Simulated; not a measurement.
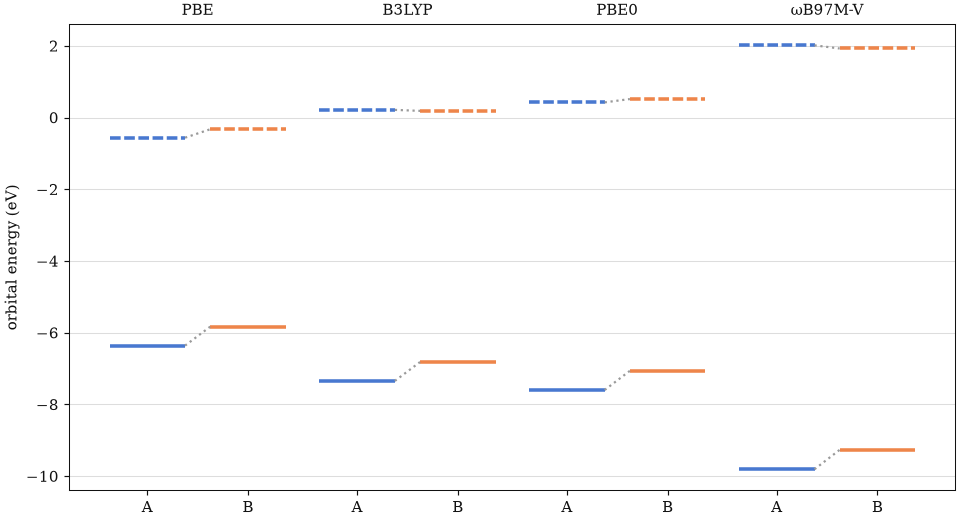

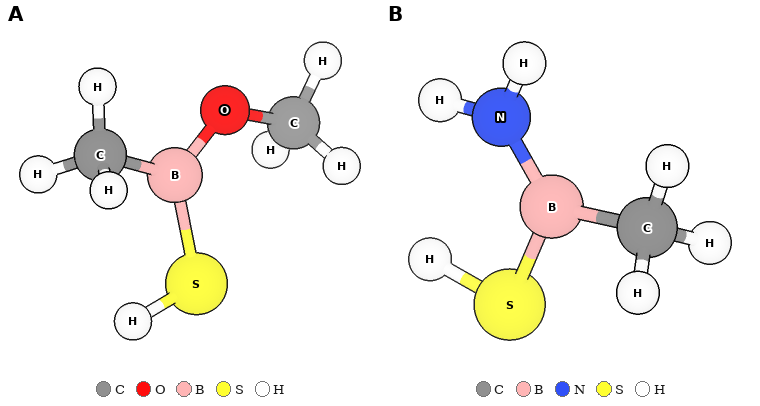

One change: A, C₂H₇BOS (SMILES COB(C)S), becomes B, CH₆BNS (SMILES CB(N)S). CH₃O (bound through O) on B is replaced by NH₂. HOMO (solid) and LUMO (dashed) computed in def2-TZVPP at PBE0-D4/def2-TZVP geometries, both minima by their frequencies, gas phase. Empty levels above zero depend strongly on the basis.

**What does the change do to HOMO and LUMO?**

PBE: the HOMO rises by 0.53 eV, the LUMO rises by 0.23 eV, and the separation goes from 5.80 to 5.50 eV. B3LYP: the HOMO rises by 0.53 eV, the LUMO falls by 0.03 eV, and the separation goes from 7.56 to 7.00 eV. PBE0: the HOMO rises by 0.53 eV, the LUMO rises by 0.09 eV, and the separation goes from 8.02 to 7.58 eV. ωB97M-V: the HOMO rises by 0.54 eV, the LUMO falls by 0.09 eV, and the separation goes from 11.82 to 11.19 eV.

**Do the functionals agree on the effect?**

Not on every direction; the HOMO shift lies between 0.53 and 0.54 eV and the LUMO shift between −0.09 and 0.23 eV, while the separations themselves differ by up to 6.0 eV between functionals.

Known limits of this run: one conformer of each flexible molecule.
